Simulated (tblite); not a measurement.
Geometry relaxation of C₃H₁₀N₃Si (part 1 of 3)

System: C₃H₁₀N₃Si, multiplicity 2, SMILES [NH]C[SiH]1NCCN1.
Method: GFN2-xTB geometry optimisation, gas phase (tblite 0.8.0).

It belongs to a series of runs on one base structure; here: H removed from N.

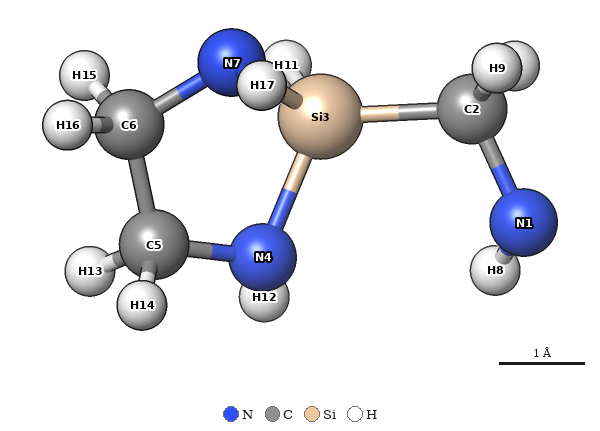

*The starting structure (ball-and-stick view, seen at a tilt; atoms are numbered from 1 in the order of the input).*

Bond lengths as drawn: C–C 1.48 Å, C–H 1.10 to 1.13 Å, C–N 1.42 to 1.47 Å, C–Si 1.82 Å, H–N 1.03 to 1.04 Å, H–Si 1.47 Å and N–Si 1.80 to 1.81 Å.

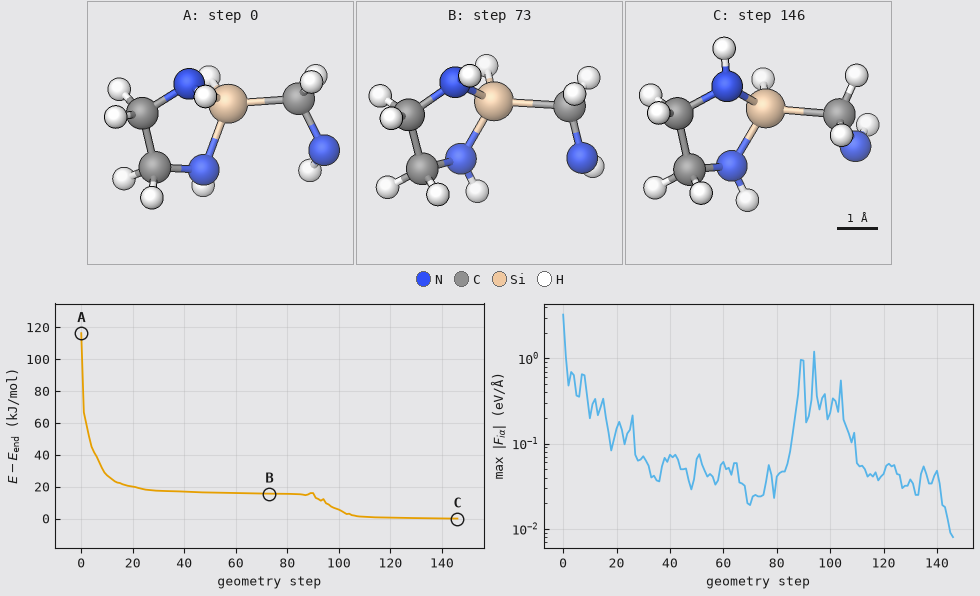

*Frames of the relaxation (ball-and-stick view, seen at a tilt) above the curves, on which the letters mark them (steps are counted from 0).*

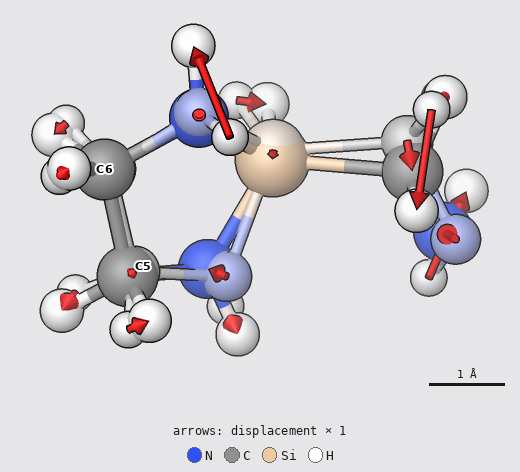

*Start (faint) and end (solid) with the displacements as red arrows, at true length (ball-and-stick view, seen at a tilt). The two geometries are laid on each other by the best rigid fit.*

Over 146 geometry steps the energy falls by 116.4 kJ/mol. Largest force component: 3.3 eV/Å at the start, 0.008 eV/Å at the end. The largest move after the best rigid fit is that of H17, 1.54 Å. Largest moves by element: H 1.54 Å, N 0.79 Å, C 0.45 Å, Si 0.13 Å. Among the contacts that change: C2–Si3 1.819 → 1.946 Å, N1–C2 1.470 → 1.375 Å, Si3–N4 1.798 → 1.709 Å, Si3–N7 1.807 → 1.723 Å. Among the angles that change: N1–C2–H10 104.3° → 118.0°, Si3–N4–H12 111.2° → 124.8°, N1–C2–Si3 111.4° → 98.5°. (Atoms are counted from 1 in the order of the input.)

The input and output of the run follow.

Input:
```
{"job": {"kind": "relax", "xc": "GFN2-xTB", "basis": "xTB"}, "charge": 0, "multiplicity": 2}
N      2.486300    -1.368400     1.007900
C      2.294700     0.046800     0.661500
Si     0.678500     0.325400    -0.124900
N     -0.441600    -1.077000    -0.018000
C     -1.729300    -0.515900     0.220400
C     -1.685500     0.961900     0.285900
N     -0.419200     1.423400     0.799400
H      2.196200    -1.972800     0.206500
H      2.493100     0.607700     1.589100
H      3.090800     0.258000    -0.082200
H      0.750400     0.768600    -1.529300
H     -0.349800    -1.690700    -0.838100
H     -2.356800    -0.772900    -0.671600
H     -2.246300    -1.012300     1.067600
H     -1.841400     1.494100    -0.687700
H     -2.556500     1.284100     0.925900
H     -0.370600     1.252000     1.827300
```

The first line tells a small driver script what to run in tblite; the rest is the geometry in Å.

Launch command:
```bash
OMP_NUM_THREADS=1 python <driver script> task.json out
```

What the program printed:
```
step      E/eV     max force
  0    -596.55924    3.899
  1    -597.07405    1.174
  2    -597.15078    0.712
  3    -597.22973    0.826
  4    -597.29784    0.694
  5    -597.33428    0.464
  6    -597.36257    0.464
  7    -597.39957    0.656
  8    -597.43510    0.658
  9    -597.46552    0.401
 10    -597.48391    0.268
 11    -597.49676    0.304
 12    -597.51032    0.351
 13    -597.52283    0.242
 14    -597.53107    0.309
 15    -597.53397    0.399
 16    -597.54179    0.216
 17    -597.54670    0.170
 18    -597.55173    0.111
 19    -597.55440    0.118
 20    -597.55743    0.173
 21    -597.56024    0.200
 22    -597.56540    0.172
 23    -597.56956    0.128
 24    -597.57353    0.158
 25    -597.57708    0.146
 26    -597.57885    0.218
 27    -597.58108    0.091
 28    -597.58222    0.075
 29    -597.58374    0.072
 30    -597.58448    0.080
 31    -597.58533    0.064
 32    -597.58579    0.055
 33    -597.58621    0.042
 34    -597.58655    0.043
 35    -597.58692    0.043
 36    -597.58731    0.046
 37    -597.58780    0.060
 38    -597.58844    0.068
 39    -597.58921    0.069
 40    -597.59004    0.077
 41    -597.59092    0.084
 42    -597.59185    0.098
 43    -597.59277    0.076
 44    -597.59355    0.060
 45    -597.59410    0.056
 46    -597.59448    0.051
 47    -597.59483    0.037
 48    -597.59518    0.034
 49    -597.59551    0.040
 50    -597.59583    0.066
 51    -597.59620    0.075
 52    -597.59665    0.058
 53    -597.59712    0.058
 54    -597.59747    0.048
 55    -597.59770    0.048
 56    -597.59790    0.045
 57    -597.59813    0.036
 58    -597.59840    0.042
 59    -597.59872    0.059
 60    -597.59905    0.062
 61    -597.59941    0.053
 62    -597.59984    0.061
 63    -597.60038    0.061
 64    -597.60094    0.074
 65    -597.60142    0.077
 66    -597.60173    0.048
 67    -597.60199    0.040
 68    -597.60230    0.036
 69    -597.60257    0.026
 70    -597.60273    0.024
 71    -597.60285    0.035
 72    -597.60296    0.037
 73    -597.60311    0.031
 74    -597.60330    0.029
 75    -597.60350    0.031
 76    -597.60367    0.038
 77    -597.60379    0.063
 78    -597.60394    0.046
 79    -597.60413    0.029
 80    -597.60447    0.048
 81    -597.60469    0.050
 82    -597.60520    0.049
 83    -597.60560    0.058
 84    -597.60618    0.072
 85    -597.60712    0.101
 86    -597.60931    0.143
 87    -597.61292    0.265
 88    -597.60868    0.470
 89    -597.59942    1.289
 90    -597.59948    1.347
 91    -597.63052    0.225
 92    -597.63795    0.235
 93    -597.64881    0.438
 94    -597.63846    1.397
 95    -597.66563    0.457
 96    -597.67315    0.267
 97    -597.68695    0.436
 98    -597.69502    0.426
 99    -597.70125    0.215
100    -597.70705    0.284
101    -597.71576    0.381
102    -597.72572    0.376
103    -597.73584    0.237
104    -597.73354    0.583
105    -597.74287    0.196
106    -597.74561    0.160
107    -597.74965    0.158
108    -597.75170    0.105
109    -597.75269    0.138
110    -597.75377    0.084
111    -597.75528    0.065
112    -597.75610    0.068
113    -597.75669    0.055
114    -597.75713    0.057
115    -597.75749    0.052
116    -597.75788    0.065
117    -597.75827    0.063
118    -597.75858    0.039
119    -597.75881    0.043
120    -597.75907    0.056
121    -597.75942    0.080
122    -597.75986    0.087
123    -597.76029    0.061
124    -597.76064    0.060
125    -597.76092    0.046
126    -597.76118    0.047
127    -597.76143    0.039
128    -597.76165    0.034
129    -597.76189    0.035
130    -597.76216    0.048
131    -597.76244    0.047
132    -597.76267    0.027
133    -597.76286    0.028
134    -597.76307    0.044
135    -597.76331    0.056
136    -597.76358    0.049
137    -597.76383    0.043
138    -597.76410    0.042
139    -597.76438    0.054
140    -597.76464    0.057
141    -597.76483    0.038
142    -597.76495    0.021
143    -597.76503    0.020
144    -597.76508    0.016
145    -597.76512    0.011
146    -597.76514    0.009
```

Trajectory as extended XYZ (Å, eV, eV/Å), 29 of the 147 frames kept, from step=0 to step=146:
```
17
Properties=species:S:1:pos:R:3:forces:R:3 step=0 energy=-596.55924
N     2.4863   -1.3684    1.0079   -0.7930   1.2350  -0.8850
C     2.2947    0.0468    0.6615    2.7590  -2.4390   1.2810
Si    0.6785    0.3254   -0.1249   -3.2540   0.1730   0.0800
N    -0.4416   -1.0770   -0.0180    2.3750   0.7330  -0.5920
C    -1.7293   -0.5159    0.2204   -1.9400  -2.0040  -1.9310
C    -1.6855    0.9619    0.2859   -1.3660   2.1360   0.8700
N    -0.4192    1.4234    0.7994    1.0760  -1.0270   0.2110
H     2.1962   -1.9728    0.2065    0.4640   0.6160   0.6490
H     2.4931    0.6077    1.5891   -0.0290  -0.1120  -0.4680
H     3.0908    0.2580   -0.0822   -0.4680   0.2720   0.2760
H     0.7504    0.7686   -1.5293    0.1480   0.1890   0.1270
H    -0.3498   -1.6907   -0.8381   -0.4730   0.1730   0.7830
H    -2.3568   -0.7729   -0.6716   -0.0940   0.0530   0.5040
H    -2.2463   -1.0123    1.0676    0.5330   0.3720   0.0000
H    -1.8414    1.4941   -0.6877    0.2470  -0.7580   0.4790
H    -2.5565    1.2841    0.9259    0.7920   0.1050  -0.3250
H    -0.3706    1.2520    1.8273    0.0220   0.2820  -1.0570
17
Properties=species:S:1:pos:R:3:forces:R:3 step=5 energy=-597.33428
N     2.3995   -1.3654    1.0449   -0.1970   0.0730  -0.1480
C     2.3857   -0.0441    0.6882   -0.2840   0.3660  -0.0250
Si    0.6414    0.3380   -0.1059    0.0890  -0.1960  -0.0310
N    -0.4227   -1.0130   -0.0706   -0.1990  -0.0180  -0.2710
C    -1.7840   -0.5513    0.1378   -0.1800   0.0580   0.1100
C    -1.7303    0.9755    0.3183   -0.0550   0.0240  -0.1220
N    -0.4201    1.3649    0.7861    0.0590   0.1830   0.0490
H     2.2690   -1.9366    0.2155    0.3410  -0.2530  -0.0210
H     2.5136    0.5874    1.5611    0.1470   0.0730   0.1740
H     3.0610    0.3086   -0.1025    0.0570  -0.2470  -0.0430
H     0.7723    0.8106   -1.4948    0.1980   0.2670   0.0860
H    -0.3743   -1.7264   -0.7728    0.0590  -0.3550   0.0510
H    -2.4286   -0.8111   -0.7104    0.0170   0.0150   0.2010
H    -2.1809   -0.9962    1.0549   -0.0410  -0.2160  -0.0480
H    -1.8282    1.4372   -0.6601   -0.1570   0.1160  -0.1810
H    -2.5294    1.3455    0.9622    0.1090  -0.0250   0.0310
H    -0.3510    1.2884    1.7876    0.0380   0.1380   0.1880
17
Properties=species:S:1:pos:R:3:forces:R:3 step=10 energy=-597.48391
N     2.2908   -1.3487    1.0263    0.0360  -0.1060   0.0290
C     2.3720   -0.0170    0.6872    0.0640  -0.1700  -0.0630
Si    0.6283    0.3170   -0.1052    0.0970   0.0830  -0.0940
N    -0.4754   -0.9842   -0.1939    0.0670   0.0010  -0.0650
C    -1.8229   -0.5508    0.1239    0.1240  -0.0650   0.0060
C    -1.7405    0.9827    0.3121    0.0160  -0.1360   0.0520
N    -0.4190    1.3582    0.7815   -0.0700   0.0010  -0.0820
H     2.4246   -1.9659    0.2246    0.0850   0.1830   0.0620
H     2.5598    0.5893    1.5777   -0.1890  -0.0440  -0.1850
H     3.0591    0.2665   -0.1170    0.1350  -0.0510   0.0730
H     0.8536    0.9227   -1.4340    0.0730   0.0780   0.0660
H    -0.3828   -1.8493   -0.6986   -0.0930   0.0240   0.1460
H    -2.4986   -0.8273   -0.6911   -0.1130   0.1870   0.0860
H    -2.1590   -1.0513    1.0408   -0.0320   0.0600  -0.0010
H    -1.8667    1.4369   -0.6778    0.0190   0.0440   0.1980
H    -2.4941    1.3770    0.9929   -0.1140  -0.1280  -0.0940
H    -0.3361    1.3562    1.7902   -0.1050   0.0400  -0.1350
17
Properties=species:S:1:pos:R:3:forces:R:3 step=16 energy=-597.54179
N     2.2597   -1.3676    1.0234    0.1210   0.0520  -0.0990
C     2.3729   -0.0409    0.6664    0.1020  -0.1000   0.0400
Si    0.6376    0.3167   -0.1248   -0.1980   0.0840  -0.0190
N    -0.4921   -0.9603   -0.2758   -0.0170   0.0690  -0.0270
C    -1.8230   -0.5549    0.1188   -0.0210   0.0390  -0.0210
C    -1.7486    0.9641    0.3193    0.0160   0.2020   0.0220
N    -0.4250    1.3575    0.7573   -0.0040  -0.0540   0.0580
H     2.5296   -1.9565    0.2396   -0.0060  -0.1240   0.0470
H     2.5156    0.5874    1.5429   -0.1040   0.0330   0.0180
H     3.1110    0.2185   -0.1018   -0.0140  -0.0370   0.0620
H     0.9167    1.0064   -1.3982   -0.0160  -0.0150  -0.0330
H    -0.4024   -1.9012   -0.6128    0.0710   0.0010   0.0560
H    -2.5566   -0.7804   -0.6573   -0.0380  -0.0580  -0.1050
H    -2.1428   -1.0649    1.0364    0.1120   0.0010   0.0410
H    -1.8859    1.4479   -0.6484   -0.0620  -0.0270  -0.1090
H    -2.5189    1.3373    0.9919   -0.0070  -0.0660   0.0860
H    -0.3548    1.4028    1.7627    0.0640   0.0010  -0.0190
17
Properties=species:S:1:pos:R:3:forces:R:3 step=21 energy=-597.56024
N     2.2770   -1.3839    1.0194    0.0490  -0.0990  -0.0120
C     2.3770   -0.0629    0.6600   -0.1320   0.0460  -0.0280
Si    0.6285    0.3312   -0.1395    0.0700  -0.0350  -0.0020
N    -0.5064   -0.9368   -0.3257   -0.0110  -0.0850  -0.1280
C    -1.8317   -0.5458    0.1062    0.0540  -0.0090   0.0040
C    -1.7612    0.9756    0.3212   -0.0050  -0.0740  -0.0070
N    -0.4340    1.3596    0.7552    0.0050   0.0500  -0.0210
H     2.5742   -1.9866    0.2529   -0.0160   0.0100   0.0900
H     2.4678    0.5874    1.5305    0.0130  -0.0820   0.0200
H     3.1340    0.1988   -0.0871   -0.0630   0.0450   0.0010
H     0.9344    1.0374   -1.3960   -0.0550  -0.0260  -0.0420
H    -0.3910   -1.9113   -0.5550    0.0530   0.1800   0.0700
H    -2.5837   -0.7740   -0.6593    0.0680  -0.0400   0.0800
H    -2.1045   -1.0622    1.0373   -0.0010   0.0120  -0.0650
H    -1.9109    1.4500   -0.6525   -0.0530   0.0580   0.0760
H    -2.5312    1.3123    1.0144    0.0370   0.0580  -0.0190
H    -0.3452    1.4232    1.7575   -0.0120  -0.0100  -0.0160
17
Properties=species:S:1:pos:R:3:forces:R:3 step=26 energy=-597.57885
N     2.3013   -1.4151    1.0282   -0.0810   0.0190   0.0040
C     2.3472   -0.0931    0.6540    0.0900  -0.0530   0.0930
Si    0.6251    0.3491   -0.1608   -0.0120   0.0300  -0.0800
N    -0.5195   -0.8987   -0.4334    0.0310  -0.2140   0.0250
C    -1.8223   -0.5376    0.0873   -0.0130   0.0000   0.0040
C    -1.7725    0.9796    0.3247    0.0050   0.0460   0.0000
N    -0.4389    1.3730    0.7394    0.0160   0.0050  -0.0350
H     2.6305   -2.0326    0.2889    0.0050   0.0730  -0.0190
H     2.4198    0.5471    1.5332    0.0040  -0.0100   0.0680
H     3.1138    0.2003   -0.0726   -0.0680  -0.0240  -0.0450
H     0.9262    1.0575   -1.4149   -0.0200  -0.0280  -0.0260
H    -0.3441   -1.8919   -0.4674    0.0050   0.1630  -0.0130
H    -2.5963   -0.7947   -0.6415   -0.0430   0.0690  -0.0100
H    -2.0524   -1.0626    1.0217    0.0830  -0.0490   0.0410
H    -1.9662    1.4765   -0.6283    0.0460   0.0320  -0.0240
H    -2.5222    1.3131    1.0404   -0.0120  -0.0660   0.0420
H    -0.3364    1.4422    1.7405   -0.0370   0.0090  -0.0270
```

The GFN2-xTB geometry optimisation behind this (17 atoms in its input) took 1 s of wall time on one thread of Arm Neoverse V1, with a peak memory of 0.24 GiB. The host was shared, so the time is rough.
